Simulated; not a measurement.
# C on Fe(100): change of the work function

Wanted: Δφ(θ) for C/Fe(100), starting from the hollow site.

Main program and level: unnamed code; plane-wave DFT, PBE, built-in PAW, in the first sound run; inputs show where later runs differ.

## 1. Starting point

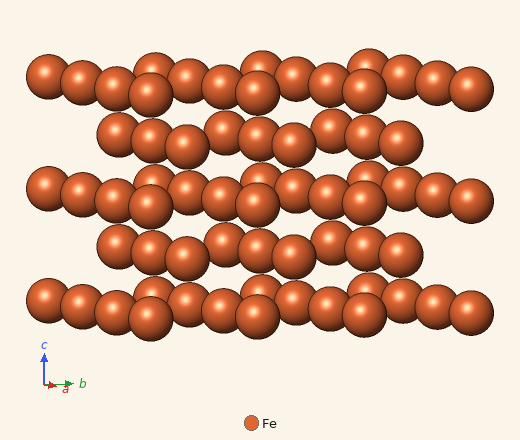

The cell as given, from the side, with the c axis up (iron orange). 3×3×1 cells are drawn. Some periodic images of atoms are drawn too.

The cell holds 5 atoms: 5 Fe. Its edges and angles: a = 2.870 Å, b = 2.870 Å, c = 23.740 Å, α = 90.0°, β = 90.0°, γ = 90.0°. Vacuum lies along c.

## 2. The clean slab

The bare slab comes first, as the zero from which every change is counted. The two lowest layers are held at bulk places and the upper ones relax. The dipole correction removes the false field that a one-sided slab makes across the periodic vacuum, so each face gets a flat vacuum level of its own.

Contents of input.yaml:

```yaml
crystal:
  lattice:
    - [2.87, 0.0, 0.0]
    - [0.0, 2.87, 0.0]
    - [0.0, 0.0, 23.74]
  atoms:
    - { symbol: Fe, position: [0.0, 0.0, 0.3791069924], spin: 2.5 }
    - { symbol: Fe, position: [0.5, 0.5, 0.4395534962], spin: 2.5 }
    - { symbol: Fe, position: [0.0, 0.0, 0.5], spin: 2.5 }
    - { symbol: Fe, position: [0.5, 0.5, 0.5604465038], spin: 2.5 }
    - { symbol: Fe, position: [0.0, 0.0, 0.6208930076], spin: 2.5 }
magnetization:
  spin_polarized: true
kpoints:
  mp_grid: { grid: [10, 10, 1] }
hamiltonian:
  xc: pbe
scf:
  occupations: { method: fermi_dirac, width: 0.1 }
  convergence: { dr2_threshold: 1.0e-08 }
efield:
  axis: 3
  dipole_correction: true
  ramp_position: 0.97
  ramp_width: 0.06
relax:
  f_tol: 0.02
  max_steps: 60
  constraints: [{ sites: [0, 1] }]
output:
  write_potential: true
  write_density: true
  volumetric_format: npy
```

On the command line:

```console
$ dft run input.yaml --threads 4 --pin off --max-ram 12288MiB --backend cpu --events-out ev --progress --plain --runs-dir out
```

Numbers of over 12 decimals in the logs are rounded to 6 here.

The program printed:

```text
Engine: dft, aarch64-unknown-linux-gnu
Pseudopotentials: kind: paw
Pseudopotential: Fe, paw, valence charge 16, recommended cutoff 420 eV (normal), Fe.paw
Functional definition: PBE
  parameter kappa = 0.804
  parameter beta = 0.066725
  exchange = pbe_x(kappa = kappa, mu = beta*pi^2/3)
  correlation = pbe_c(beta = beta)
Crystal: 5 atoms, lattice volume = 195.544 Å³
Basis set: ecut = 420 eV, 3827 PW (Γ), exchange–correlation on 40×40×320 points (8 copies of the dense FFT grid, shifted against one another)
Bands: 56, of which v1, the nominal top of the filled ones, is band 40 counted from 1 (39 counted from 0)
Symmetry: 8 space group operations
k-points: 21 of 100
Non-local potential: Fe, projectors of the file, l = 0: 3, l = 1: 2, l = 2: 3, l = 3: 1
PAW form: soft (Blöchl's): semilocal exchange-correlation on the pseudo side does not see the compensation charge
PAW one-centre angular grid: Fe, 590 points (default); XC on 64 Gauss nodes
Initial density: superposition of atomic densities (neutral atoms: chi_scale 0, normalization atom)
Starting moments: Σ|m| = 12.5 μB on 5 of 5 sites
Initial wavefunctions: pseudopotential atomic-orbital guess
Functional: x = pbe(κ = 0.804, μ = 0.219515), c = pbe(β = 0.066725)
SCF iter   1: F=—  HF=-22399.003503 eV  |F-HF|=—  |Δ(HF+E_count)|=         —  Δρ=4.37e-2 (↑1.80e-2 ↓4.37e-2)  dr2=1.35e1  dr2_m=1.15e0  M=12.634 μB ∫|m|=12.767 μB  β_m=1.00  ethr=3.10e-3  p=0.000 e·Å  D=1.02e-13 V/Å  ΔV_dip=-0.00 eV  dr2_dipole=4.20e-8  V_vac-E_F(+/−)=7.33/7.33 eV  ⟨swp⟩=10.5  Hψ=12217  notcnv=0  defer=27
Mixer restart at iter 1: flushing history
efield: sawtooth ramp at fractional position 0.9700 (set: `efield.ramp_position`, or a place that a band, a saddle search or an elastic batch's reference lends), width 0.0600; the density the first Hamiltonian is built on has a dipole p = 0.000 e·Å; the dipole correction subtracts the counter field D = 1.02e-13 V/Å, which shifts the + side's vacuum level by -0.00 eV against the − side's; the planar-averaged density in the ramp window peaks in size at 5.2e-7 e/Å³
preconditioner: auto → LDOS  [metal: Δε(μ)=0.007 eV  Ē_g=6.349 eV  σ=0.100 eV  W_gap=0.02  n_scr=44 (ndim 8)  ℏωp=16.8 eV  f_vac=0.612  D(μ)=7.07/eV (n_scr^D=62)]
spin=Collinear: LDOS preconditioning applied to the charge; magnetization (m = ρ↑ − ρ↓) channel mixes plain (no charge-response kernel on spin).
SCF iter   2: F=—  HF=-22397.245950 eV  |F-HF|=—  |Δ(HF+E_count)|=    1.76e0  Δρ=1.34e-2 (↑1.34e-2 ↓1.11e-2)  dr2=2.59e0  dr2_m=1.32e-1  M=12.888 μB ∫|m|=13.263 μB  β_m=0.36  ethr=3.10e-3  p=-0.000 e·Å  D=-2.88e-6 V/Å  ΔV_dip=0.00 eV  dr2_dipole=3.54e-10  V_vac-E_F(+/−)=5.73/5.73 eV  ⟨swp⟩=3.1  Hψ=4350  notcnv=0  defer=109
density mixer auto → msr1: a metal under ldos (density of states about μ 2.82 of a free-electron gas's, 44 screened modes)
SCF iter   3: F=—  HF=-22398.654338 eV  |F-HF|=—  |Δ(HF+E_count)|=    1.41e0  Δρ=6.93e-3 (↑6.93e-3 ↓4.42e-3)  dr2=2.25e-1  dr2_m=2.80e-2  M=12.936 μB ∫|m|=13.432 μB  β_m=0.46  ethr=3.10e-3  p=-0.000 e·Å  D=-2.69e-6 V/Å  ΔV_dip=0.00 eV  dr2_dipole=1.02e-10  V_vac-E_F(+/−)=4.59/4.59 eV  ⟨swp⟩=2.8  Hψ=3467  notcnv=0  defer=109
SCF iter   4: F=—  HF=-22399.651566 eV  |F-HF|=—  |Δ(HF+E_count)|=         —  Δρ=7.29e-3 (↑7.29e-3 ↓5.75e-3)  dr2=4.31e-2  dr2_m=6.48e-2  M=13.322 μB ∫|m|=13.873 μB  β_m=0.46  ethr=2.81e-4  p=-0.000 e·Å  D=-2.74e-6 V/Å  ΔV_dip=0.00 eV  dr2_dipole=8.19e-10  V_vac-E_F(+/−)=3.98/3.98 eV  ⟨swp⟩=3.2  Hψ=4234  notcnv=0  defer=104
SCF iter   5: F=—  HF=-22399.843925 eV  |F-HF|=—  |Δ(HF+E_count)|=   1.92e-1  Δρ=3.26e-3 (↑3.26e-3 ↓2.72e-3)  dr2=1.19e-2  dr2_m=1.36e-2  M=13.297 μB ∫|m|=13.869 μB  β_m=0.64  ethr=5.39e-5  p=0.000 e·Å  D=1.58e-7 V/Å  ΔV_dip=-0.00 eV  dr2_dipole=1.92e-10  V_vac-E_F(+/−)=3.79/3.79 eV  ⟨swp⟩=2.6  Hψ=4896  notcnv=0  defer=103
SCF iter   6: F=—  HF=-22399.878917 eV  |F-HF|=—  |Δ(HF+E_count)|=   3.50e-2  Δρ=2.03e-3 (↑2.03e-3 ↓1.44e-3)  dr2=5.84e-3  dr2_m=3.98e-3  M=13.344 μB ∫|m|=13.919 μB  β_m=0.73  ethr=1.49e-5  p=0.000 e·Å  D=4.60e-7 V/Å  ΔV_dip=-0.00 eV  dr2_dipole=5.46e-12  V_vac-E_F(+/−)=3.83/3.83 eV  ⟨swp⟩=2.6  Hψ=4731  notcnv=0  defer=105
SCF iter   7: F=—  HF=-22399.879975 eV  |F-HF|=—  |Δ(HF+E_count)|=   1.06e-3  Δρ=5.22e-4 (↑5.22e-4 ↓3.80e-4)  dr2=5.49e-4  dr2_m=1.84e-4  M=13.333 μB ∫|m|=13.913 μB  β_m=0.76  ethr=7.30e-6  p=0.000 e·Å  D=4.57e-7 V/Å  ΔV_dip=-0.00 eV  dr2_dipole=3.33e-14  V_vac-E_F(+/−)=3.82/3.82 eV  ⟨swp⟩=2.1  Hψ=4009  notcnv=0  defer=105
SCF iter   8: F=—  HF=-22399.880296 eV  |F-HF|=—  |Δ(HF+E_count)|=   3.21e-4  Δρ=2.47e-4 (↑2.47e-4 ↓2.37e-4)  dr2=2.20e-4  dr2_m=3.22e-5  M=13.336 μB ∫|m|=13.918 μB  β_m=0.72  ethr=6.87e-7  p=0.000 e·Å  D=2.62e-7 V/Å  ΔV_dip=-0.00 eV  dr2_dipole=1.33e-11  V_vac-E_F(+/−)=3.83/3.83 eV  ⟨swp⟩=3.4  Hψ=4943  notcnv=0  defer=106
SCF iter   9: F=—  HF=-22399.880313 eV  |F-HF|=—  |Δ(HF+E_count)|=   1.73e-5  Δρ=9.58e-5 (↑8.22e-5 ↓9.58e-5)  dr2=2.78e-5  dr2_m=8.75e-6  M=13.339 μB ∫|m|=13.921 μB  β_m=0.86  ethr=2.75e-7  p=0.000 e·Å  D=8.24e-8 V/Å  ΔV_dip=-0.00 eV  dr2_dipole=1.96e-11  V_vac-E_F(+/−)=3.83/3.83 eV  ⟨swp⟩=2.1  Hψ=3752  notcnv=0  defer=110
SCF iter  10: F=—  HF=-22399.880329 eV  |F-HF|=—  |Δ(HF+E_count)|=   1.57e-5  Δρ=6.14e-5 (↑6.14e-5 ↓2.52e-5)  dr2=1.06e-5  dr2_m=1.01e-6  M=13.340 μB ∫|m|=13.922 μB  β_m=0.75  ethr=3.47e-8  p=0.000 e·Å  D=9.23e-8 V/Å  ΔV_dip=-0.00 eV  dr2_dipole=3.20e-11  V_vac-E_F(+/−)=3.83/3.83 eV  ⟨swp⟩=2.1  Hψ=4072  notcnv=0  defer=110
SCF iter  11: F=—  HF=-22399.880327 eV  |F-HF|=—  |Δ(HF+E_count)|=   2.05e-6  Δρ=3.46e-5 (↑3.46e-5 ↓2.11e-5)  dr2=3.10e-6  dr2_m=4.92e-7  M=13.340 μB ∫|m|=13.922 μB  β_m=0.69  ethr=1.32e-8  p=-0.000 e·Å  D=-5.77e-9 V/Å  ΔV_dip=0.00 eV  dr2_dipole=6.91e-12  V_vac-E_F(+/−)=3.83/3.83 eV  ⟨swp⟩=2.4  Hψ=3919  notcnv=0  defer=110
SCF iter  12: F=—  HF=-22399.880327 eV  |F-HF|=—  |Δ(HF+E_count)|=   2.25e-7  Δρ=4.89e-6 (↑4.75e-6 ↓4.89e-6)  dr2=6.17e-8  dr2_m=2.70e-8  M=13.340 μB ∫|m|=13.922 μB  β_m=0.84  ethr=3.87e-9  p=0.000 e·Å  D=3.88e-8 V/Å  ΔV_dip=-0.00 eV  dr2_dipole=3.63e-12  V_vac-E_F(+/−)=3.84/3.84 eV  ⟨swp⟩=2.8  Hψ=3784  notcnv=0  defer=108
SCF iter  13: F=—  HF=-22399.880327 eV  |F-HF|=—  |Δ(HF+E_count)|=   9.23e-8  Δρ=1.66e-6 (↑1.66e-6 ↓1.08e-6)  dr2=9.88e-9  dr2_m=1.96e-9  M=13.340 μB ∫|m|=13.922 μB  β_m=0.87  ethr=7.72e-11  p=-0.000 e·Å  D=-4.16e-8 V/Å  ΔV_dip=0.00 eV  dr2_dipole=3.81e-12  V_vac-E_F(+/−)=3.84/3.84 eV  ⟨swp⟩=3.0  Hψ=4409  notcnv=0  defer=108
[...]
spin=Collinear: LDOS preconditioning applied to the charge; magnetization (m = ρ↑ − ρ↓) channel mixes plain (no charge-response kernel on spin).
SCF iter   2: F=—  HF=-22399.901306 eV  |F-HF|=—  |Δ(HF+E_count)|=   5.65e-3  Δρ=7.65e-4 (↑7.18e-4 ↓7.65e-4)  dr2=5.65e-3  dr2_m=1.54e-4  M=13.227 μB ∫|m|=13.785 μB  β_m=0.32  ethr=2.71e-5  p=0.001 e·Å  D=5.24e-4 V/Å  ΔV_dip=-0.01 eV  dr2_dipole=6.35e-4  V_vac-E_F(+/−)=3.82/3.83 eV  ⟨swp⟩=2.0  Hψ=3723  notcnv=0  defer=107
density mixer auto → msr1: a metal under ldos (density of states about μ 2.50 of a free-electron gas's, 44 screened modes)
SCF iter   3: F=—  HF=-22399.900967 eV  |F-HF|=—  |Δ(HF+E_count)|=   3.39e-4  Δρ=7.20e-4 (↑7.20e-4 ↓3.88e-4)  dr2=1.64e-3  dr2_m=3.29e-4  M=13.224 μB ∫|m|=13.780 μB  β_m=0.59  ethr=7.06e-6  p=0.001 e·Å  D=5.33e-4 V/Å  ΔV_dip=-0.01 eV  dr2_dipole=2.23e-4  V_vac-E_F(+/−)=3.82/3.83 eV  ⟨swp⟩=1.4  Hψ=2453  notcnv=0  defer=108
SCF iter   4: F=—  HF=-22399.901537 eV  |F-HF|=—  |Δ(HF+E_count)|=   5.70e-4  Δρ=3.39e-4 (↑3.39e-4 ↓1.78e-4)  dr2=2.35e-4  dr2_m=1.05e-4  M=13.220 μB ∫|m|=13.775 μB  β_m=0.69  ethr=2.05e-6  p=-0.000 e·Å  D=-7.02e-5 V/Å  ΔV_dip=0.00 eV  dr2_dipole=7.90e-5  V_vac-E_F(+/−)=3.83/3.83 eV  ⟨swp⟩=2.0  Hψ=3512  notcnv=0  defer=108
SCF iter   5: F=—  HF=-22399.901521 eV  |F-HF|=—  |Δ(HF+E_count)|=   1.63e-5  Δρ=1.20e-4 (↑8.78e-5 ↓1.20e-4)  dr2=3.60e-5  dr2_m=8.21e-6  M=13.220 μB ∫|m|=13.776 μB  β_m=0.72  ethr=2.94e-7  p=-0.001 e·Å  D=-6.31e-4 V/Å  ΔV_dip=0.01 eV  dr2_dipole=3.01e-7  V_vac-E_F(+/−)=3.85/3.83 eV  ⟨swp⟩=2.5  Hψ=4012  notcnv=0  defer=108
SCF iter   6: F=—  HF=-22399.901529 eV  |F-HF|=—  |Δ(HF+E_count)|=   8.21e-6  Δρ=1.37e-4 (↑1.37e-4 ↓4.35e-5)  dr2=3.25e-5  dr2_m=8.16e-6  M=13.219 μB ∫|m|=13.774 μB  β_m=0.62  ethr=4.50e-8  p=-0.001 e·Å  D=-8.22e-4 V/Å  ΔV_dip=0.02 eV  dr2_dipole=1.75e-6  V_vac-E_F(+/−)=3.85/3.83 eV  ⟨swp⟩=2.6  Hψ=4456  notcnv=0  defer=107
SCF iter   7: F=—  HF=-22399.901519 eV  |F-HF|=—  |Δ(HF+E_count)|=   1.03e-5  Δρ=2.52e-5 (↑2.52e-5 ↓1.43e-5)  dr2=9.01e-7  dr2_m=5.91e-7  M=13.220 μB ∫|m|=13.774 μB  β_m=0.75  ethr=4.06e-8  p=-0.001 e·Å  D=-9.66e-4 V/Å  ΔV_dip=0.02 eV  dr2_dipole=1.26e-7  V_vac-E_F(+/−)=3.85/3.83 eV  ⟨swp⟩=2.4  Hψ=3818  notcnv=0  defer=107
SCF iter   8: F=—  HF=-22399.901519 eV  |F-HF|=—  |Δ(HF+E_count)|=   3.88e-7  Δρ=1.53e-5 (↑1.53e-5 ↓1.23e-5)  dr2=8.67e-7  dr2_m=1.17e-7  M=13.220 μB ∫|m|=13.774 μB  β_m=0.63  ethr=1.13e-9  p=-0.001 e·Å  D=-1.03e-3 V/Å  ΔV_dip=0.02 eV  dr2_dipole=2.45e-8  V_vac-E_F(+/−)=3.86/3.83 eV  ⟨swp⟩=2.6  Hψ=4448  notcnv=0  defer=107
SCF iter   9: F=—  HF=-22399.901519 eV  |F-HF|=—  |Δ(HF+E_count)|=   8.38e-8  Δρ=4.37e-6 (↑2.92e-6 ↓4.37e-6)  dr2=6.66e-8  dr2_m=1.32e-8  M=13.220 μB ∫|m|=13.774 μB  β_m=0.62  ethr=1.08e-9  p=-0.001 e·Å  D=-1.05e-3 V/Å  ΔV_dip=0.02 eV  dr2_dipole=5.86e-9  V_vac-E_F(+/−)=3.86/3.83 eV  ⟨swp⟩=2.2  Hψ=3660  notcnv=0  defer=107
SCF iter  10: F=—  HF=-22399.901519 eV  |F-HF|=—  |Δ(HF+E_count)|=   1.79e-8  Δρ=3.84e-6 (↑3.84e-6 ↓1.51e-6)  dr2=3.15e-8  dr2_m=3.97e-9  M=13.220 μB ∫|m|=13.774 μB  β_m=0.51  ethr=8.32e-11  p=-0.001 e·Å  D=-1.05e-3 V/Å  ΔV_dip=0.02 eV  dr2_dipole=2.77e-10  V_vac-E_F(+/−)=3.86/3.83 eV  ⟨swp⟩=2.7  Hψ=4182  notcnv=0  defer=107
SCF iter  11: F=—  HF=-22399.901519 eV  |F-HF|=—  |Δ(HF+E_count)|=   7.20e-9  Δρ=7.34e-7 (↑7.34e-7 ↓6.39e-7)  dr2=1.19e-9  dr2_m=3.53e-10  M=13.220 μB ∫|m|=13.774 μB  β_m=0.50  ethr=3.93e-11  p=-0.001 e·Å  D=-1.06e-3 V/Å  ΔV_dip=0.03 eV  dr2_dipole=1.50e-12  V_vac-E_F(+/−)=3.86/3.83 eV  ⟨swp⟩=2.6  Hψ=3973  notcnv=0  defer=107
SCF iter  12: F=-22399.901519 eV  HF=-22399.901519 eV  |F-HF|=2.99e-9  |Δ(HF+E_count)|=   6.75e-9  Δρ=1.27e-6 (↑3.93e-7 ↓1.27e-6)  dr2=7.26e-9  dr2_m=5.34e-10  M=13.220 μB ∫|m|=13.774 μB  ethr=1.49e-12  p=-0.001 e·Å  D=-1.05e-3 V/Å  ΔV_dip=0.03 eV  dr2_dipole=5.10e-10  V_vac-E_F(+/−)=3.86/3.83 eV  ⟨swp⟩=5.6  Hψ=12911  notcnv=0
SCF 3 converged in 12 iterations: F = -22399.901519 eV  dr2 = 7.26e-9
relax step   3: F+E_penalty+E_count = -22399.90151905 eV  Δ(F+E_penalty+E_count) = -6.180e-3 eV  max|allowed force component| = 1.748e-2 eV/Å  Δτ_max = 0.0544 Å  (12 SCF iters, accepted)
NSCF: frozen V_eff on 21 k-points
the band table was solved once a step of the walk had ended and its energy, with any forces and stress, was formed, with the checks that follow a solve (13246 applications of the Hamiltonian). They found nothing against the state; the energy, forces and stress were not computed again (output.eigenvalues in the input reference)
WARN: The output density's exchange-correlation potential varies sharply where the density is thin. Do not read a vacuum level from v_tot or v_xc, or from such a field of the output density. On a cell that repeats whose density bears no net charge and no dipole along the vacuum's axis use v_es (v_loc + v_h of the components); under efield.dipole_correction with no amplitude use v_es + v_field, which holds any externa [...]
SCF converged after 12 iterations
Magnetization: 13.2196 μB (46.6098 up, 33.3902 down)
Absolute magnetization: 13.7748 μB (∫|ρ↑−ρ↓|, with the PAW one-centre terms)
Spin contamination: 0.2269 ħ² per cell (⟨S²⟩ above its minimum at these occupations)
Per-site moments (μB) at R_I (Å): [(2.971256, 1.025266), (2.378410, 1.021198), (2.502540, 1.021198), (2.306174, 1.004049), (2.917643, 1.004049)]
Free energy (F): -22399.901519 eV
Harris-Foulkes:  -22399.901519 eV  (|F-HF|=2.99e-9)
Internal energy: -22399.717438 eV  (E = F + TS)
E sigma→0 (E₀):  -22399.809479 eV
Entropy (-TS):   -0.184081 eV (-36.816 meV/atom)
Fermi energy:    2.830636 eV
Dipole field:    D = -0.001086 V/Å  (p = -0.001173 e·Å, saw-weighted, corrected)
Work function:   Φ+ = 3.8562 eV   Φ− = 3.8304 eV
Levels:          The Fermi level and band energies are counted from a zero that moves with the ramp; work functions are not
--- Per-component energies (eV) ---
  E_band       = -2318.881931
  E_kinetic    = 1740.074507
  E_local      = -149140.443791  (includes V_loc(G=0)·N_el)
  E_nonlocal   = 1108.494206
  E_hartree    = 73116.063402
  E_xc         = -582.133596
  E_vxc        = -749.021399  (∫ρ·V_xc dr)
  E_paw        = -6841.218724  (= ΣΔE_a)
  E_vpaw       = -1510.109344  (= ΣTr[D̂ρ^β])
  E_aug_tail   = 0.004031  (compensation charges beyond the density's cutoff)
  E_efield     = 0.000001  (sawtooth field / dipole correction)
  E_vefield    = -0.002345  (∫n·V_field dr)
  E_ewald      = 58199.442526
  E_smearing   = -0.184081  (= −TS)
  E_closure    = -0.000000  (closes the sum)
  Σ components = -22399.901519   (vs F -22399.901519, Δ=0.00e0)
--- Forces (eV/Å), atoms counted from 1 ---
  atom   1  Fe     0.00000000     0.00000000     0.44641193
  atom   2  Fe     0.00000000     0.00000000    -0.44525862
  atom   3  Fe     0.00000000     0.00000000    -0.00422702
  atom   4  Fe     0.00000000     0.00000000    -0.01439275
  atom   5  Fe     0.00000000     0.00000000     0.01747691
  max |Σ_I F_I| component: 1.05e-5 eV/Å
--- Band table (eV; the first three rows and the last of 42) ---
  k-point 0 ↑: bands = [... 36 lower, 0.7054, 0.8088, 0.9244, 1.2657, 1.4139, 1.4694, 1.4694, 1.8781, ... 12 higher]
  k-point 1 ↑: bands = [... 36 lower, 0.9404, 0.9430, 0.9953, 1.1268, 1.4384, 1.4458, 1.7296, 1.8519, ... 12 higher]
  k-point 2 ↑: bands = [... 36 lower, 1.0355, 1.0810, 1.1540, 1.3622, 1.4440, 1.4691, 1.8594, 1.8829, ... 12 higher]
  k-point 20 ↓: bands = [... 36 lower, 4.1769, 4.5081, 4.6201, 4.6580, 4.6787, 4.7452, 4.7685, 4.8144, ... 12 higher]
--- Relaxed structure (3 steps of the walk, 3 accepted, 0 SCFs on fresh bases) ---
  F+E_penalty+E_count = -22399.90151905 eV   max|allowed force component| = 1.748e-2 eV/Å
  atoms:
    - { symbol: Fe, position: [0.0, 0.0, 0.3791069924] }
    - { symbol: Fe, position: [0.5, 0.5, 0.4395534962] }
    - { symbol: Fe, position: [0, 0.0, 0.499278] }
    - { symbol: Fe, position: [0.5, 0.5, 0.559881] }
    - { symbol: Fe, position: [0, 0.0, 0.616492] }
```

It took 53 s on 4 threads of Arm Neoverse V1, shared host; peak memory 0.73 GiB.

The steps of the relaxation:

```
step  energy less that of the first step (eV)  largest force component (eV/Å)
   1                                   0.0000                          0.4526
   2                                  -0.0150                          0.2499
   3                                  -0.0212                          0.0175
```

Forces are held to the 8 operations that the run works with; a distortion that breaks them can't arise in this run.

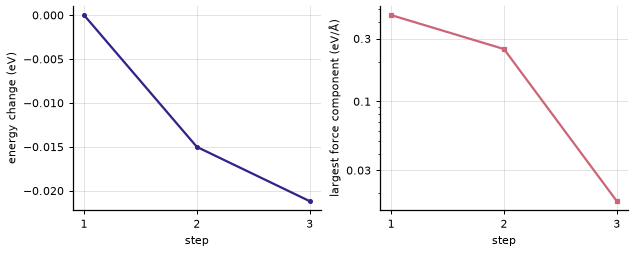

Energy and largest force along the relaxation.

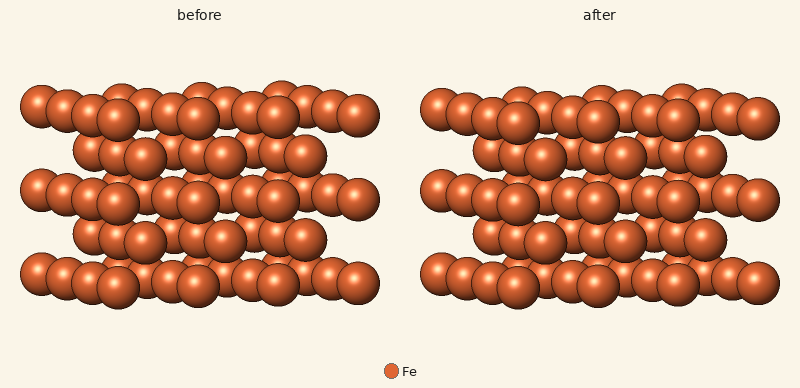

Before and after, at one scale.

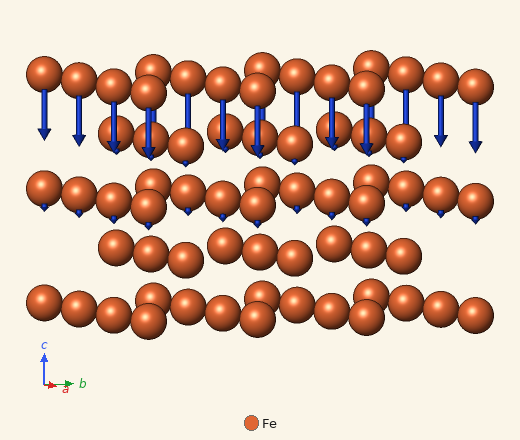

Displacements in the relaxation, exaggerated; the longest in the cell stands for 0.10 Å. 3×3×1 cells are drawn. Some periodic images of atoms are drawn too.

The atoms that moved most (Å):

```csv
atom,dx,dy,dz,length
Fe5,0.000,0.000,-0.104,0.104
Fe3,0.000,0.000,-0.017,0.017
Fe4,0.000,0.000,-0.013,0.013
```

Final coordinates:

```cif
data_structure
_symmetry_space_group_name_H-M 'P 1'
_symmetry_Int_Tables_number 1
_cell_length_a 2.8700
_cell_length_b 2.8700
_cell_length_c 23.7400
_cell_angle_alpha 90.000
_cell_angle_beta 90.000
_cell_angle_gamma 90.000
_cell_volume 195.54
loop_
_atom_site_label
_atom_site_type_symbol
_atom_site_fract_x
_atom_site_fract_y
_atom_site_fract_z
_atom_site_occupancy
Fe1 Fe 0.00000 0.00000 0.37911 1
Fe2 Fe 0.50000 0.50000 0.43955 1
Fe3 Fe 0.00000 0.00000 0.49928 1
Fe4 Fe 0.50000 0.50000 0.55988 1
Fe5 Fe 0.00000 0.00000 0.61649 1
```

This step gave:

- energy at zero smearing: -22399.8095 eV
- total moment: 13.22 μB
- site moments: 2.971, 2.378, 2.503, 2.306, 2.918 μB
- work function, upper face: 3.856 eV
- work function, lower face: 3.830 eV
- dipole along the normal: -0.001173 e·Å
- step between the vacuum levels: 0.02578 eV

Running mean over 1.435 Å of the planar mean; the ramp of the sawtooth is left out. The electron's electrostatic potential energy less the Fermi level by z:

```csv
z (Å),electron's electrostatic potential energy less the Fermi level (eV)
3,3.83
4,3.83
5,3.83
6,3.79
7,3.41
8,-0.871
9,-9.01
10,-9.60
11,-9.71
12,-9.56
13,-9.63
14,-10.5
15,-7.06
16,1.87
17,3.68
18,3.84
19,3.85
20,3.86
```

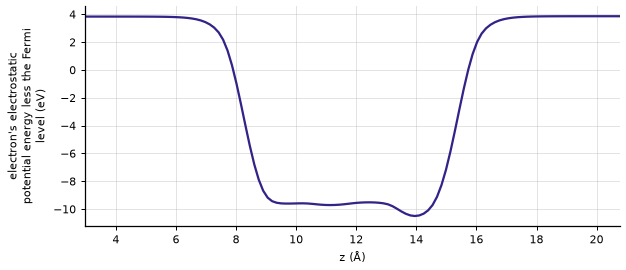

Electron's electrostatic potential energy less the Fermi level, plotted against z.

(Part 1 of 5 ends here.)

[Logs are printed without paths, hosts, clocks, repeated set-up lines and the standing remarks that a program may print on its own settings, such as how far it seeks lower states.]

[Hosts, paths, dates, database ids (printed as entryN), source tags and the programs' standing remarks are cut or masked in the printed files.]

[Maps of the electrostatic potential energy from the program leave out the sawtooth potential of an applied field or a dipole correction, so their vacuum need not be flat; planar profiles and work functions include it.]
